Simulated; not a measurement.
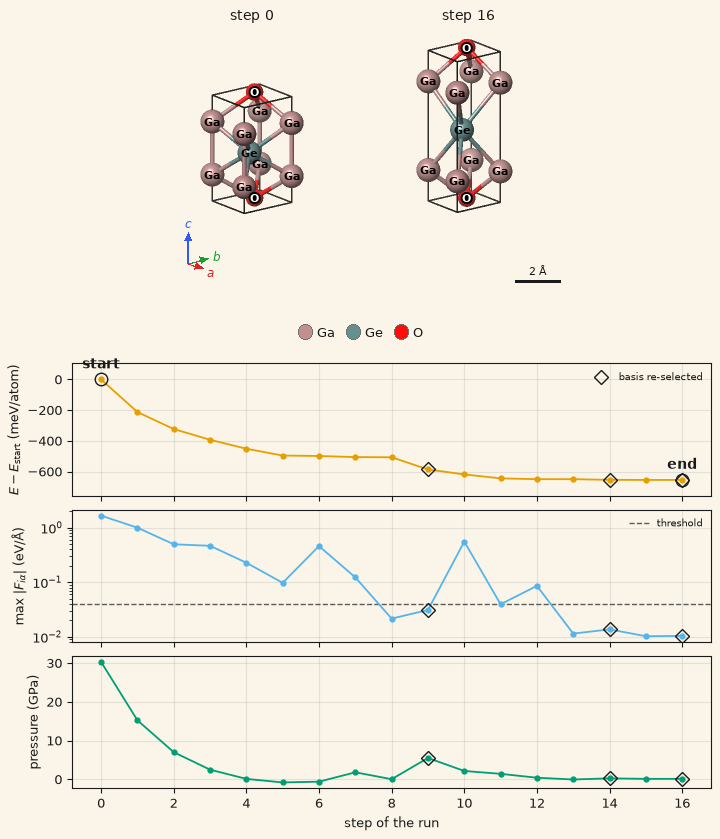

First and last geometry of a relaxation of a crystal of Ga2GeO (a generated structure, set up in P-6m2) (coarse preliminary run), with the history of the run. A ball-and-stick model of the cell of the calculation, seen slightly off an axis.

Method: DFT PBE, scalar-relativistic, plane waves, PAW.

The input:
```yaml
crystal:
  lattice:
    - [3.56869439, 0.0, 0.0]
    - [-1.7843472, 3.09058, 0.0]
    - [0.0, 0.0, 4.803661]
  atoms:
    - { symbol: Ga, position: [0.0, 0.0, 0.75048202] }
    - { symbol: Ga, position: [0.0, 0.0, 0.24951798] }
    - { symbol: Ge, position: [0.66666667, 0.33333333, 0.5] }
    - { symbol: O, position: [0.33333333, 0.66666667, 0.0] }
basis:
  ecutwfc: 420
kpoints:
  mp_grid: { grid: [6, 6, 4] }
hamiltonian:
  xc: pbe
scf:
  occupations: { method: gaussian, width: 0.1 }
  lower_state_search: "off"
output:
  forces: true
  stress: true
  eigenvalues: true
relax:
  adjacent_minimum: "off"
  f_tol: 0.04
  max_steps: 70
  cell: { stress_tol: 0.4 }
```

Command:
```bash
dft run input.yaml --threads 1 --pin off --max-ram 2560MiB --backend cpu --events-out ev --progress --plain --runs-dir out
```

### What do the curves and the structures tell?

It converged. The largest moves relative to the cell, 0.30 Å, are those of Ga1 and Ga2. Ga2 goes along −c. Ge and O stay in place. The volume changes by +17.6 %, with a = b 3.569 → 3.244 Å (−9.1 %), c 4.804 → 6.837 Å (+42.3 %). Among the contacts that change: Ga1–Ga2 2.406 → 4.026 Å, Ga1–Ga2 (another image) 2.397 → 2.811 Å, Ga1–Ge3 2.386 → 2.749 Å, Ga1–O4 2.384 → 2.341 Å. Near contacts open: Ga1–Ga2 (2.41 → 4.03 Å). Bond angles that change, for instance: Ga1–Ge3–Ga2 60.6° → 94.1°, Ga1–Ge3–Ga1 96.8° → 72.3°, Ge3–Ga1–Ge3 96.8° → 72.3°. The space group stays P-6m2 (No. 187). Over 13 accepted moves (16 points after the start) the energy falls by 654 meV per atom. Largest force component: 1.7 eV/Å at the start, 0.01 eV/Å at the end. The pressure goes from 30.32 to 0.13 GPa. The SCF was repeated 3 times at an unchanged geometry on a basis and grid sized afresh for the cell, which shifted the energy by 79.1 meV per atom at most. Cost: 73 s on 1 thread of Arm Neoverse V1 (shared host), peak memory 0.33 GiB.

| step | E − E(0), meV/atom | largest force component, eV/Å | pressure, GPa | volume, Å³/atom | note |
| --- | --- | --- | --- | --- | --- |
| 0 | 0.00 | 1.6664 | 30.32 | 13.245 |  |
| 1 | -211.92 | 1.0032 | 15.24 | 14.378 |  |
| 2 | -322.89 | 0.4979 | 7.02 | 15.184 |  |
| 3 | -392.63 | 0.4668 | 2.50 | 15.662 |  |
| 4 | -451.19 | 0.2285 | 0.12 | 15.744 |  |
| 5 | -495.47 | 0.0979 | -0.79 | 15.437 |  |
| 6 | -498.32 | 0.4609 | -0.60 | 14.839 |  |
| 7 | -505.56 | 0.1232 | 1.82 | 14.766 |  |
| 8 | -506.80 | 0.0216 | 0.04 | 14.934 |  |
| 9 | -585.93 | 0.0311 | 5.51 | 14.934 | same geometry, new basis |
| 10 | -618.27 | 0.5584 | 2.16 | 15.278 |  |
| 11 | -644.11 | 0.0396 | 1.43 | 15.362 |  |
| 12 | -649.24 | 0.0862 | 0.42 | 15.487 |  |
| 13 | -649.32 | 0.0115 | -0.03 | 15.550 |  |
| 14 | -653.72 | 0.0137 | 0.26 | 15.550 | same geometry, new basis |
| 15 | -654.18 | 0.0103 | 0.13 | 15.573 |  |
| 16 | -654.19 | 0.0104 | 0.13 | 15.573 | same geometry, new basis |
